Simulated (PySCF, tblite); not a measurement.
# C₈H₁₄Ge: geometry, infrared bands and NMR shifts

Aim: predict the infrared bands and NMR shifts of C₈H₁₄Ge (`C/C=C1/C[C@@H]1[C@@H]1C[CH2][GeH2]1`).

The runs use tblite 0.8.0 and PySCF 2.14.0, with density-fitted response routines of our own; the level of theory stands in each step. All values are computed, except where a source is named. Atoms are numbered from 0 throughout.

### Step 1. The starting structure

23 atoms, charge 0, multiplicity 1; geometry from: force field or distance geometry start.

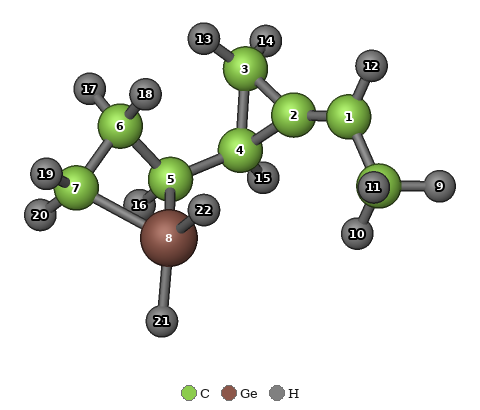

The starting geometry (carbon green, germanium brown, hydrogen grey), atoms numbered.

### Step 2. Geometry optimisation with GFN2-xTB

Job settings and geometry (Å):

```
{"job": {"kind": "relax", "xc": "GFN2-xTB", "basis": "xTB"}, "charge": 0, "multiplicity": 1}
C     -2.807200     1.118900     0.549200
C     -2.322900    -0.261800     0.804100
C     -1.328300    -0.818200     0.101400
C     -0.495000    -2.017800    -0.108500
C     -0.329200    -0.796600    -0.961700
C      0.985500    -0.127300    -0.799400
C      1.869100    -0.628800     0.304300
C      2.739200     0.607800     0.197900
Ge     1.089000     1.625700    -0.079500
H     -3.925200     1.070800     0.364100
H     -2.375500     1.541900    -0.368700
H     -2.698600     1.738100     1.457500
H     -2.783700    -0.821300     1.620100
H      0.248600    -2.197600     0.699400
H     -0.906500    -2.920300    -0.589400
H     -0.735900    -0.839900    -1.989800
H      1.565700    -0.223300    -1.762200
H      2.386900    -1.606200     0.108300
H      1.388900    -0.625800     1.334200
H      3.287500     0.878000     1.132500
H      3.413800     0.591600    -0.677400
H      1.289900     2.803300    -1.060000
H      0.439200     1.935800     1.279600
```

Run with:

```console
OMP_NUM_THREADS=1 python probes_run.py task.json out
```

This one command runs all jobs of the session in turn.

What it wrote:

```text
step      E/eV     max force
  0    -709.03042    2.766
  1    -709.36633    2.297
  2    -709.50203    1.660
  3    -709.61976    0.803
  4    -709.74003    0.770
  5    -709.79518    0.593
  6    -709.86569    0.430
  7    -709.90095    0.312
  8    -709.92443    0.296
  9    -709.93845    0.238
 10    -709.94951    0.231
 11    -709.95904    0.257
 12    -709.96931    0.230
 13    -709.97976    0.187
 14    -709.98798    0.181
 15    -709.99295    0.144
 16    -709.99634    0.128
 17    -709.99939    0.125
 18    -710.00248    0.125
 19    -710.00553    0.151
 20    -710.00845    0.145
 21    -710.01138    0.112
 22    -710.01443    0.142
 23    -710.01745    0.149
 24    -710.02020    0.121
 25    -710.02268    0.152
 26    -710.02486    0.118
 27    -710.02674    0.093
 28    -710.02848    0.090
 29    -710.03026    0.118
 30    -710.03217    0.131
 31    -710.03397    0.093
 32    -710.03531    0.090
 33    -710.03628    0.070
 34    -710.03717    0.074
 35    -710.03824    0.087
 36    -710.03959    0.098
 37    -710.04101    0.083
 38    -710.04216    0.090
 39    -710.04295    0.076
 40    -710.04352    0.069
 41    -710.04401    0.063
 42    -710.04448    0.047
 43    -710.04493    0.057
 44    -710.04537    0.054
 45    -710.04583    0.053
 46    -710.04631    0.050
 47    -710.04679    0.057
 48    -710.04726    0.060
 49    -710.04771    0.051
 50    -710.04814    0.058
 51    -710.04855    0.046
 52    -710.04897    0.041
 53    -710.04945    0.052
 54    -710.04998    0.065
 55    -710.05049    0.067
 56    -710.05090    0.040
 57    -710.05119    0.039
 58    -710.05142    0.035
 59    -710.05163    0.034
 60    -710.05181    0.028
 61    -710.05195    0.029
 62    -710.05207    0.028
 63    -710.05220    0.026
 64    -710.05233    0.030
 65    -710.05250    0.040
 66    -710.05270    0.040
 67    -710.05294    0.044
 68    -710.05322    0.047
 69    -710.05352    0.044
 70    -710.05389    0.048
 71    -710.05437    0.054
 72    -710.05493    0.051
 73    -710.05541    0.045
 74    -710.05571    0.049
 75    -710.05593    0.046
 76    -710.05623    0.036
 77    -710.05662    0.048
 78    -710.05709    0.048
 79    -710.05755    0.049
 80    -710.05799    0.046
 81    -710.05845    0.044
 82    -710.05892    0.057
 83    -710.05933    0.059
 84    -710.05973    0.047
 85    -710.06026    0.053
 86    -710.06113    0.074
 87    -710.06259    0.103
 88    -710.06455    0.122
 89    -710.06615    0.117
 90    -710.06690    0.121
 91    -710.06921    0.089
 92    -710.07087    0.101
 93    -710.07329    0.109
 94    -710.07670    0.127
 95    -710.08049    0.115
 96    -710.08034    0.168
 97    -710.08428    0.081
 98    -710.08563    0.079
 99    -710.08855    0.147
100    -710.08957    0.088
101    -710.09113    0.078
102    -710.09236    0.061
103    -710.09340    0.085
104    -710.09521    0.108
105    -710.09757    0.152
106    -710.09971    0.141
107    -710.10137    0.128
108    -710.10339    0.108
109    -710.10469    0.081
110    -710.10574    0.073
111    -710.10674    0.066
112    -710.10753    0.052
113    -710.10811    0.052
114    -710.10856    0.048
115    -710.10902    0.052
116    -710.10939    0.031
117    -710.10961    0.030
118    -710.10976    0.027
119    -710.10993    0.031
120    -710.11017    0.030
121    -710.11035    0.025
122    -710.11051    0.037
123    -710.11066    0.029
124    -710.11080    0.029
125    -710.11094    0.024
126    -710.11107    0.025
127    -710.11120    0.027
128    -710.11136    0.032
129    -710.11156    0.034
130    -710.11178    0.029
131    -710.11198    0.032
132    -710.11218    0.033
133    -710.11238    0.036
134    -710.11257    0.034
135    -710.11270    0.027
136    -710.11281    0.026
137    -710.11290    0.020
138    -710.11300    0.018
139    -710.11310    0.022
140    -710.11318    0.018
141    -710.11323    0.015
142    -710.11328    0.014
143    -710.11333    0.015
144    -710.11340    0.018
145    -710.11348    0.018
146    -710.11355    0.022
147    -710.11362    0.017
148    -710.11368    0.016
149    -710.11374    0.020
150    -710.11382    0.020
151    -710.11392    0.025
152    -710.11402    0.020
153    -710.11411    0.021
154    -710.11420    0.027
155    -710.11431    0.028
156    -710.11446    0.034
157    -710.11460    0.027
158    -710.11472    0.029
159    -710.11481    0.025
160    -710.11492    0.033
161    -710.11506    0.037
162    -710.11520    0.036
163    -710.11530    0.024
164    -710.11539    0.019
165    -710.11546    0.017
166    -710.11554    0.017
167    -710.11562    0.023
168    -710.11567    0.021
169    -710.11572    0.015
170    -710.11576    0.011
171    -710.11578    0.009
```

Along the way: (not every step is listed)

```
step  energy from step 0 (eV)  largest force (eV/Å)
   0                   0.0000                2.7658
   1                  -0.3359                2.2974
   2                  -0.4716                1.6603
   3                  -0.5893                0.8026
   4                  -0.7096                0.7703
   5                  -0.7648                0.5934
   6                  -0.8353                0.4296
   7                  -0.8705                0.3120
   8                  -0.8940                0.2962
  23                  -0.9870                0.1493
  38                  -1.0117                0.0896
  53                  -1.0190                0.0525
  68                  -1.0228                0.0470
  83                  -1.0289                0.0587
  98                  -1.0552                0.0792
 113                  -1.0777                0.0516
 128                  -1.0809                0.0324
 143                  -1.0829                0.0149
 158                  -1.0843                0.0291
 166                  -1.0851                0.0169
 167                  -1.0852                0.0226
 168                  -1.0852                0.0215
 169                  -1.0853                0.0148
 170                  -1.0853                0.0107
 171                  -1.0854                0.0094
```

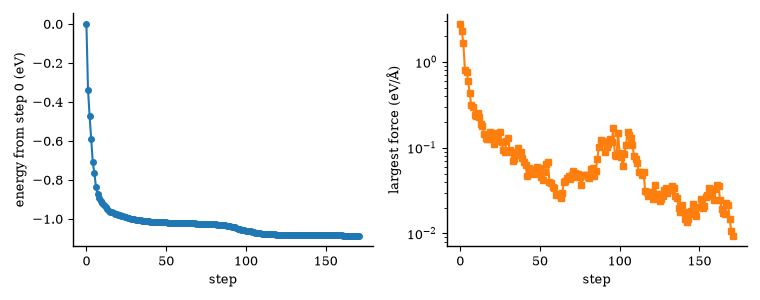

Energy and force, step by step.

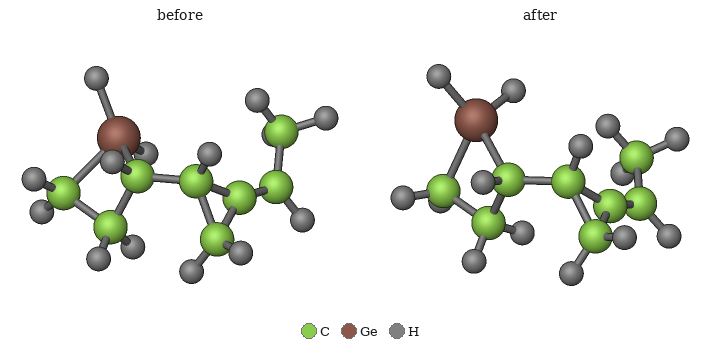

The geometry before (left) and after (right).

Distances of close pairs at the start and the end, largest changes first:

```
  bond  before (Å)  after (Å)  change (Å)
C5–Ge8       1.898      2.011      +0.113
C6–H18       1.136      1.091      -0.046
 C0–H9       1.134      1.090      -0.045
 C5–C6       1.500      1.541      +0.041
C6–H17       1.123      1.091      -0.032
C5–H16       1.128      1.096      -0.032
C3–H13       1.113      1.081      -0.031
C7–Ge8       1.959      1.989      +0.030
```

The final coordinates are the input of the step that follows.

### Step 3. Vibrational analysis with GFN2-xTB

Job settings and geometry (Å):

```
{"job": {"kind": "ir", "xc": "GFN2-xTB", "basis": "xTB"}, "charge": 0, "multiplicity": 1}
C     -2.370361     0.945726     1.118793
C     -2.114374    -0.520014     0.958210
C     -1.320837    -1.031447     0.049708
C     -0.709549    -2.226394    -0.541597
C     -0.403327    -0.833617    -1.076167
C      0.965406    -0.234094    -0.894777
C      1.596748    -0.351721     0.505977
C      2.421462     0.945720     0.586927
Ge     1.295506     1.748680    -0.842526
H     -3.438012     1.152089     1.049630
H     -1.848671     1.511600     0.349350
H     -2.029805     1.283417     2.097889
H     -2.633191    -1.171130     1.652720
H      0.060816    -2.738087     0.018936
H     -1.320474    -2.889676    -1.139235
H     -0.849746    -0.581575    -2.035509
H      1.642798    -0.666985    -1.640122
H      2.187326    -1.257757     0.651499
H      0.806677    -0.338045     1.257840
H      2.461118     1.384989     1.580818
H      3.444398     0.785809     0.247738
H      1.972544     2.447865    -2.006685
H      0.178795     2.661634    -0.393466
```

What it wrote:

```text
mode    cm-1     km/mol
  1      38.8      0.10
  2      71.4      0.13
  3     117.0      0.10
  4     142.1      0.14
  5     152.8      0.11
  6     189.6      0.43
  7     215.5      1.19
  8     299.4      0.92
  9     339.6      2.36
 10     365.3     14.24
 11     427.9     20.20
 12     442.7      2.74
 13     503.2      2.91
 14     541.6    131.28
 15     565.7     72.16
 16     615.3     51.17
 17     633.7     24.84
 18     737.2     41.90
 19     768.6      3.29
 20     809.0     13.47
 21     814.0    246.67
 22     877.7     23.34
 23     903.1     33.77
 24     942.5      7.86
 25     961.0      1.51
 26     984.0      8.72
 27    1012.6      3.87
 28    1021.3      0.84
 29    1035.0      3.07
 30    1044.4      0.29
 31    1067.4      1.88
 32    1090.9      7.60
 33    1110.2      0.19
 34    1141.9      2.13
 35    1148.0     12.35
 36    1175.1      5.96
 37    1188.0      0.35
 38    1222.7      0.84
 39    1260.9      0.61
 40    1283.8     11.88
 41    1312.1      0.53
 42    1358.7      8.51
 43    1396.8      1.99
 44    1437.7      3.00
 45    1453.5      0.70
 46    1473.5      5.27
 47    1485.7      2.88
 48    1497.5      0.84
 49    1844.6    367.62
 50    1894.7      1.41
 51    1945.4    551.19
 52    2886.6     60.09
 53    2962.2     33.83
 54    2978.3     61.67
 55    2982.9     37.12
 56    2985.9     38.33
 57    2993.0     28.04
 58    2999.9     54.86
 59    3009.9     36.74
 60    3018.4      6.24
 61    3031.0     89.72
 62    3056.6     45.52
 63    3066.9     33.23
```

The strongest bands and the atoms that carry them (share of the mass-weighted mode):

```
cm⁻¹  km/mol                                atoms
 542   131.3                   H21 37 %, H22 34 %
 566    72.2  H22 20 %, C4 16 %, C5 11 %, C2 10 %
 814   246.7                   H22 45 %, H21 44 %
1845   367.6                   H21 72 %, H22 27 %
1945   551.2                   H22 72 %, H21 27 %
2887    60.1                             H16 93 %
2978    61.7                   H20 63 %, H17 21 %
3031    89.7                   H10 50 %, H12 41 %
```

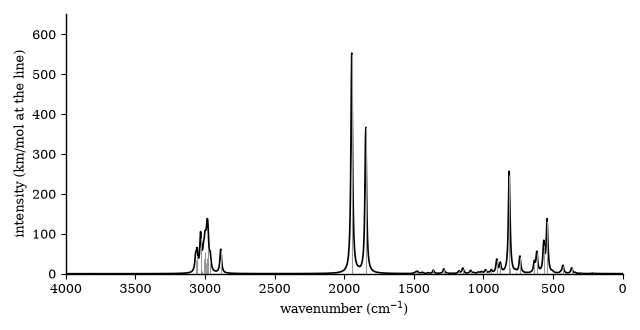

The infrared spectrum from these modes, unscaled. Lines are broadened to a width of 14 cm⁻¹ (Lorentzian).

### Step 4. NMR shieldings: PBE0/pcSseg-1

Same as in step 3 but for these lines:

```diff
@@ -1,2 +1,2 @@
-{"job": {"kind": "ir", "xc": "GFN2-xTB", "basis": "xTB"}, "charge": 0, "multiplicity": 1}
+{"job": {"kind": "nmr", "xc": "PBE0", "basis": "pcSseg-1"}, "charge": 0, "multiplicity": 1}
 C     -2.370361     0.945726     1.118793
```

Level: GIAO PBE0/pcSseg-1 NMR shielding, non-relativistic, gas phase.

What it wrote:

```text
coarse grid: 83464 points
cycle   1  E = -2389.1815177795  dE =  5.529e-01  |g| = 9.527e-01  |ddm| = 4.473e+00
cycle   2  E = -2389.1193432543  dE =  6.217e-02  |g| = 1.046e+00  |ddm| = 1.334e+00
cycle   3  E = -2389.2783493247  dE = -1.590e-01  |g| = 1.382e-01  |ddm| = 9.208e-01
cycle   4  E = -2389.2822981260  dE = -3.949e-03  |g| = 6.471e-02  |ddm| = 1.986e-01
cycle   5  E = -2389.2832902462  dE = -9.921e-04  |g| = 1.366e-02  |ddm| = 7.193e-02
cycle   6  E = -2389.2833337358  dE = -4.349e-05  |g| = 5.067e-03  |ddm| = 1.742e-02
cycle   7  E = -2389.2833397731  dE = -6.037e-06  |g| = 8.890e-04  |ddm| = 5.430e-03
final grid: 177912 points
cycle   8  E = -2389.2833665539  dE = -3.664e-08  |g| = 1.096e-03  |ddm| = 4.313e-03
cycle   9  E = -2389.2833662132  dE =  3.407e-07  |g| = 1.653e-03  |ddm| = 3.039e-03
cycle  10  E = -2389.2833668395  dE = -6.263e-07  |g| = 1.731e-04  |ddm| = 1.632e-03
cycle  11  E = -2389.2833668473  dE = -7.825e-09  |g| = 4.345e-05  |ddm| = 2.293e-04
cycle  12  E = -2389.2833668477  dE = -3.647e-10  |g| = 6.840e-06  |ddm| = 4.799e-05
converged SCF energy = -2389.2833668477

GIAO shielding tensors (ppm)
atom      isotropic    diamagn.    paramagn.     s11        s22        s33       span
  0 C      163.805     250.402     -86.597    152.546    156.323    182.545     29.998
  1 C       62.293     257.132    -194.839    -40.005     66.194    160.690    200.694
  2 C       53.423     261.341    -207.918    -31.410     12.352    179.328    210.738
  3 C      177.866     256.424     -78.557    158.368    165.719    209.512     51.144
  4 C      164.550     244.674     -80.125    132.607    148.219    212.823     80.216
  5 C      146.954     248.315    -101.361    117.305    156.962    166.596     49.291
  6 C      160.722     248.821     -88.100    139.632    166.772    175.761     36.129
  7 C      173.877     252.395     -78.517    151.795    174.488    195.350     43.555
  8 Ge    1445.805    2756.806   -1311.001   1374.758   1402.346   1560.313    185.555
  9 H       29.651      28.255       1.397     25.540     27.056     36.358     10.818
 10 H       29.306      32.970      -3.664     24.303     29.742     33.873      9.569
 11 H       29.641      30.651      -1.010     26.645     27.259     35.018      8.372
 12 H       25.383      30.609      -5.226     22.173     25.680     28.297      6.124
 13 H       31.067      32.489      -1.423     25.074     30.492     37.634     12.560
 14 H       30.680      31.205      -0.525     25.389     26.092     40.560     15.171
 15 H       29.966      30.666      -0.700     23.721     27.670     38.508     14.787
 16 H       28.750      31.858      -3.108     24.614     29.221     32.416      7.802
 17 H       29.889      31.413      -1.525     24.053     28.638     36.975     12.922
 18 H       29.651      33.192      -3.541     25.345     30.226     33.382      8.038
 19 H       30.296      30.364      -0.068     25.677     26.620     38.592     12.915
 20 H       29.984      30.259      -0.275     26.175     26.915     36.861     10.686
 21 H       26.803      29.545      -2.742     20.663     21.142     38.603     17.941
 22 H       26.955      29.919      -2.963     20.573     23.743     36.550     15.977
```

Wall time 79 s (1 thread of Arm Neoverse V2, shared host); peak memory 1.1 GiB.

The references, computed at this level on geometries of the same kind, shield at (ppm): 1H TMS 31.72, 13C TMS 186.9, 73Ge GeMe4 1331. Their shielding less the atom's gives the shift. The references are single molecules in the gas phase. Atoms listed in one row are averaged.

```
       atoms                                                  environment  σ (ppm)  δ (ppm)
          C2                              fully substituted alkene carbon     53.4    133.5
          C1                                                    alkene CH     62.3    124.6
          C5                                          sp3 CH bonded to Ge    147.0     40.0
          C6                                            sp3 CH2 in a ring    160.7     26.2
          C0                                        allylic methyl carbon    163.8     23.1
          C4                                   three-membered-ring carbon    164.5     22.4
          C7                                         sp3 CH2 bonded to Ge    173.9     13.0
          C3                                   three-membered-ring carbon    177.9      9.1
         H12                                     hydrogen on an alkene CH    25.38     6.33
         H21  hydrogen on a germanium bonded to 2 C, in a 4-membered ring    26.80     4.91
         H22  hydrogen on a germanium bonded to 2 C, in a 4-membered ring    26.96     4.76
         H16                           hydrogen on an sp3 CH bonded to Ge    28.75     2.97
H9, H10, H11                         hydrogen on an allylic methyl carbon    29.53     2.18
         H18                             hydrogen on an sp3 CH2 in a ring    29.65     2.07
         H17                             hydrogen on an sp3 CH2 in a ring    29.89     1.83
         H15                     hydrogen on a three-membered-ring carbon    29.97     1.75
         H20                          hydrogen on an sp3 CH2 bonded to Ge    29.98     1.73
         H19                          hydrogen on an sp3 CH2 bonded to Ge    30.30     1.42
         H14                     hydrogen on a three-membered-ring carbon    30.68     1.04
         H13                     hydrogen on a three-membered-ring carbon    31.07     0.65
         Ge8           germanium bonded to 2 C, 2 H, in a 4-membered ring     1446     -115
```

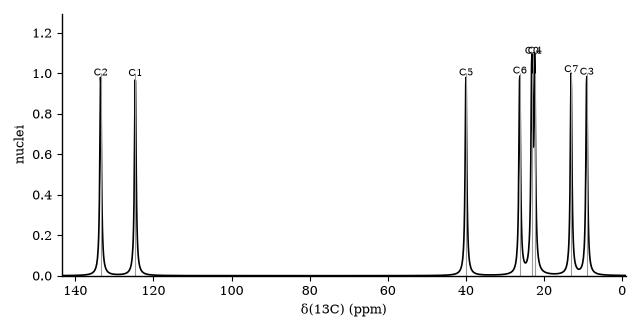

13C lines at the computed shifts, without couplings. Lines are broadened to a width of 0.50 ppm (Lorentzian).

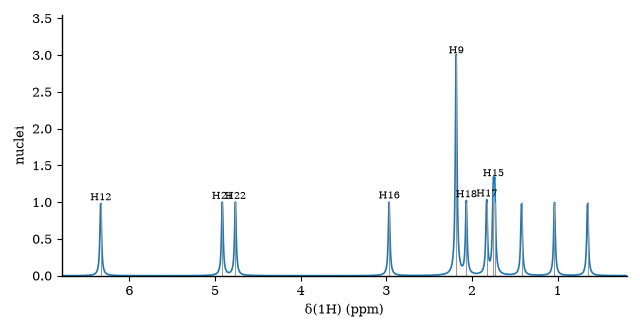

1H lines at the computed shifts, without couplings. Lines are broadened to a width of 0.02 ppm (Lorentzian).

Charges from the same density, by scheme (e):

```
atoms  Mulliken    IAO  Hirshfeld  ESP fit
   C0     -0.22  -0.42      -0.12    -0.31
   C1     -0.21  -0.15      -0.05    -0.03
   C2     -0.15  -0.02      -0.02    -0.06
   C3     -0.11  -0.31      -0.10    -0.47
   C4     -0.15  -0.14      -0.05    -0.03
   C5     -0.45  -0.32      -0.09    -0.17
   C6     -0.17  -0.26      -0.08     0.20
   C7     -0.42  -0.50      -0.16    -0.41
  Ge8      0.40   0.57       0.33     0.33
```

Mulliken charges:

C0 -0.22; C1 -0.21; C2 -0.15; C3 -0.11; C4 -0.15; C5 -0.45; C6 -0.17; C7 -0.42; Ge8 0.40; H9 0.12; H10 0.13; H11 0.12; H12 0.09; H13 0.14; H14 0.14; H15 0.13; H16 0.14; H17 0.12; H18 0.14; H19 0.13; H20 0.13; H21 -0.02; H22 -0.03

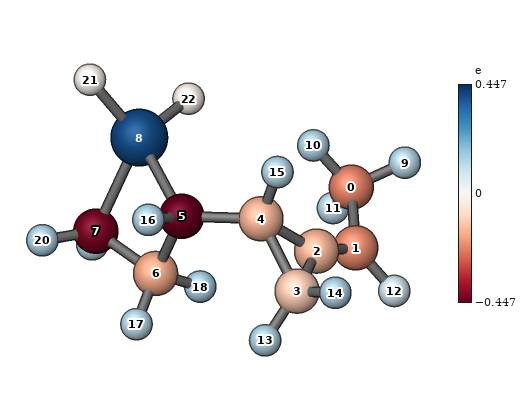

Mulliken charges, as colours on the atoms.

Mayer bond orders: C0–C1 1.06, C1–C2 1.94, C2–C3 0.94, C3–C4 0.95, C4–C5 0.99, C5–C6 0.97, C6–C7 1.00, C7–Ge8 0.97, C4–C2 0.92, Ge8–C5 0.92.

Ring of atoms C2, C3, C4: NICS(0) -31.9, NICS(1) -8.1, NICS(1)zz -19.7 ppm (means of both faces).

In rings of three or four atoms NICS is ruled by the nearby σ bonds, so it says little on aromaticity.

Ring of atoms C5, C6, C7, Ge8: NICS(0) -1.3, NICS(1) -1.2, NICS(1)zz 4.7 ppm (means of both faces).

Orbitals, density, ELF and potential are computed afterwards from the orbital file.

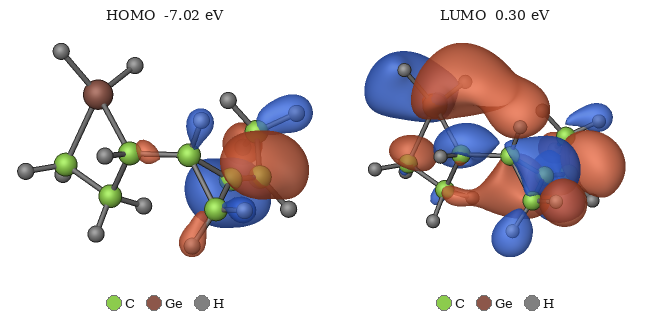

Frontier orbitals at PBE0/pcSseg-1; each surface holds 70 % of the orbital's density, blue and red mark the sign.

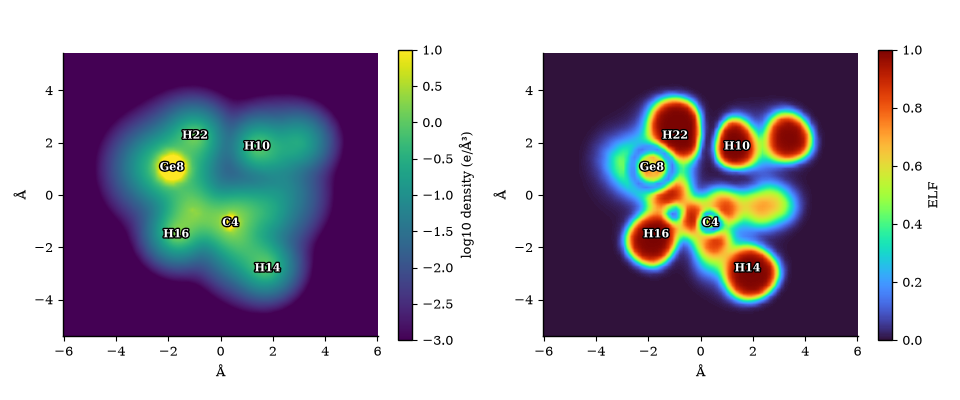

Density (left) and ELF (right) in a plane through or near 6 of the atoms.

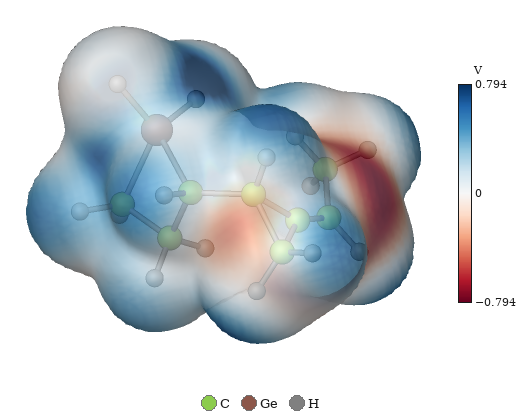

The potential that a unit positive charge feels on the 0.002 e/bohr³ surface, from -0.65 V near C1 to 0.79 V near Ge8.

### Step 5. What came out

| quantity | value |
| --- | --- |
| strongest single infrared mode (GFN2-xTB) | 1945 cm⁻¹, 551 km/mol |
| zero-point energy (GFN2-xTB) | 117.7 kcal/mol |
| 13C shifts against TMS (PBE0/pcSseg-1) | 133.5, 124.6, 40.0, 26.2, 23.1, 22.4, 13.0, 9.1 ppm |
| 1H shifts against TMS (PBE0/pcSseg-1, means over atoms taken as alike) | 6.33, 4.91, 4.76, 2.97, 2.18, 2.07, 1.83, 1.75, 1.73, 1.42, 1.04, 0.65 ppm |
| 73Ge shifts against GeMe4 (PBE0/pcSseg-1) | -115 ppm |
| surface potential, least and greatest | -0.65 V and 0.79 V |

What this shows: The optimisation took 171 steps and gained 1.085 eV; among the close pairs (by a distance rule), C5–Ge8 changed most, from 1.898 to 2.011 Å. No mode is imaginary among the 63: a minimum at this level. The strongest single mode, at 1945 cm⁻¹, moves mainly H22. GFN2-xTB is a fitted tight-binding method: band positions and strengths are rough. Its intensities can rank the bands wrongly. H12 (hydrogen on an alkene CH) lies farthest downfield among hydrogen, at 6.33 ppm; a vinylic proton, deshielded by the sp2 carbon and the C=C anisotropy. Spin-orbit coupling is left out, which matters for shieldings and couplings at and beside the heavy atoms.
